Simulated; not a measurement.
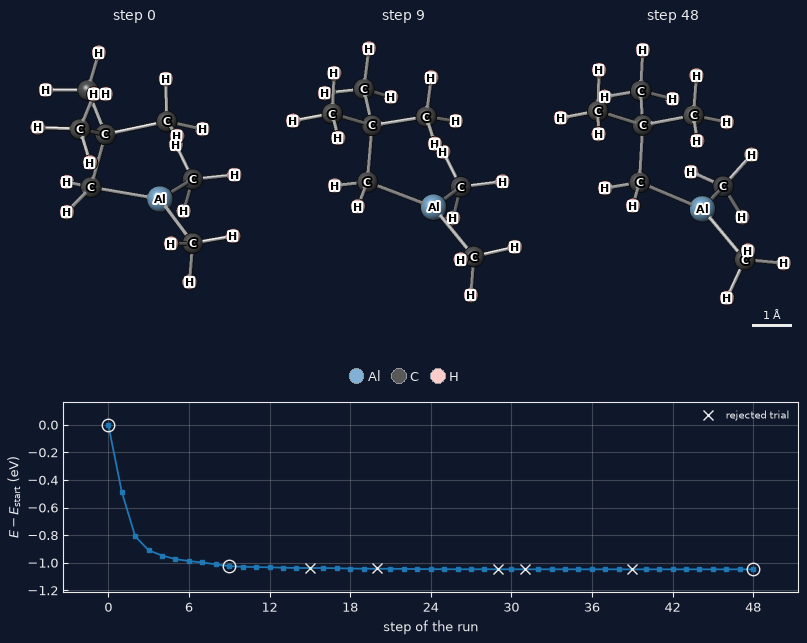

Frames of a relaxation of C₇H₁₇Al (started from a transition state, displaced along its imaginary mode), marked on the history of the run. The picture is a ball-and-stick view, seen from a free direction.

These are results of RKS PBE0-D4/def2-TZVP, not measurements.

Input file:
```yaml
crystal:
  periodic: [false, false, false]
  atoms:
    - {symbol: Al, position_ang: [-0.691184, -0.744728, -0.884668]}
    - {symbol: C, position_ang: [0.917516, -0.631714, 0.848485]}
    - {symbol: C, position_ang: [0.440510, -1.115429, -2.445580]}
    - {symbol: C, position_ang: [-1.829605, -2.085501, -0.009450]}
    - {symbol: C, position_ang: [-0.966462, 0.998498, -0.450090]}
    - {symbol: C, position_ang: [0.246900, 0.865277, 0.533129]}
    - {symbol: C, position_ang: [1.399875, 1.753465, 0.028325]}
    - {symbol: C, position_ang: [-0.154425, 1.275268, 1.960434]}
    - {symbol: H, position_ang: [1.157249, -1.449835, 0.083472]}
    - {symbol: H, position_ang: [0.407748, -1.169304, 1.664275]}
    - {symbol: H, position_ang: [1.924094, -0.341750, 1.192889]}
    - {symbol: H, position_ang: [0.856634, -2.120090, -2.508665]}
    - {symbol: H, position_ang: [1.255506, -0.395124, -2.575571]}
    - {symbol: H, position_ang: [-0.227699, -0.978356, -3.304497]}
    - {symbol: H, position_ang: [-2.231590, -1.728350, 0.944558]}
    - {symbol: H, position_ang: [-1.407036, -3.077949, 0.135446]}
    - {symbol: H, position_ang: [-2.689143, -2.185305, -0.684669]}
    - {symbol: H, position_ang: [-1.908677, 1.306847, 0.068790]}
    - {symbol: H, position_ang: [-0.797443, 1.790117, -1.235738]}
    - {symbol: H, position_ang: [1.674790, 1.464888, -0.989233]}
    - {symbol: H, position_ang: [1.125200, 2.818929, -0.006172]}
    - {symbol: H, position_ang: [2.276708, 1.650528, 0.672186]}
    - {symbol: H, position_ang: [-1.027411, 0.696368, 2.270547]}
    - {symbol: H, position_ang: [-0.419979, 2.336738, 2.042046]}
    - {symbol: H, position_ang: [0.667924, 1.066410, 2.649750]}
basis:
  gaussian: {orbitals: def2-TZVP}
hamiltonian: {xc: pbe0, dispersion: d4}
relax: {f_tol: 0.005, max_steps: 200}
```

Command:
```bash
dft run in.yaml --threads 5 --pin off --events-out ev --progress --plain --max-ram 66560MiB --backend cuda --devices 0, --max-vram 37GiB
```

### What happens along the run?

H16 moves most after the best rigid fit: 1.42 Å. Largest moves by element: H 1.42 Å, C 0.80 Å, Al 0.33 Å. Among the contacts that change: Al1–C2 2.367 → 3.160 Å, Al1–H9 2.203 → 2.703 Å, Al1–C5 1.818 → 1.974 Å, C2–C6 1.670 → 1.528 Å. Among the angles between lasting bonds that change: Al1–C5–C6 87.2° → 114.0°, C6–C2–H9 126.7° → 111.4°, Al1–C5–H18 120.2° → 107.5°. Among other motions, groups turn about Al1–C3 by about 55°, C5–C6 by about 45°, C2–C6 by about 25°. Over 43 accepted moves (48 points after the start) the energy falls by 1.047 eV. The largest force component goes from 2.8 to 0.0038 eV/Å. The line search rejected the trial steps at points 15, 20, 29, 31, 39 of the run, counted from 0. The forces were under the threshold at step 24 (counted from 0), but the run went on from there. The run took about 210 s of wall time on a shared GPU. From step 0 to 9: H25 moves most (0.95 Å), energy −1.024 eV. From step 9 to 48: H12 moves most (0.87 Å), energy −0.023 eV.

Hardware used: one NVIDIA H100 GPU, with 5 threads of AMD EPYC 7R13. The host and GPU were shared with other jobs. The program was a development build.
